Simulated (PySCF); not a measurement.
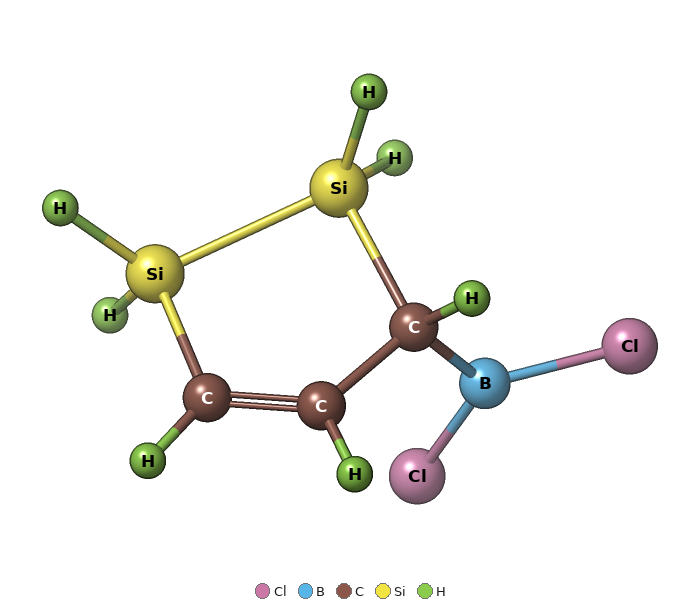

The geometry was computed by an optimisation with GFN2-xTB. No frequency run is at hand to confirm it as a minimum. Level of theory: B3LYP/def2-SVPD, gas phase (PySCF 2.14.0). Excitations: vertical, linear response.

Q: Give the dipole moment at this level.

A: 1.61 D.

Q: Estimate the lowest vertical singlet excitation.

A: 4.97 eV.

Q: Estimate the brightest of the 8 lowest singlets.

A: 6.25 eV.

Q: What is the mean static polarisability?

A: 127.6 bohr³.

The geometry is semi-empirical. Around B, Si such bond lengths and angles can be off by a tenth of an ångström or more and by several degrees, and values that hang on the shape move with them.

Timing: the TDDFT B3LYP/def2-SVPD run behind this (15 atoms in its input) took 67 s (wall time) on one thread of Arm Neoverse V1, with a peak memory of 1 GiB. The host was shared, so the time is rough.
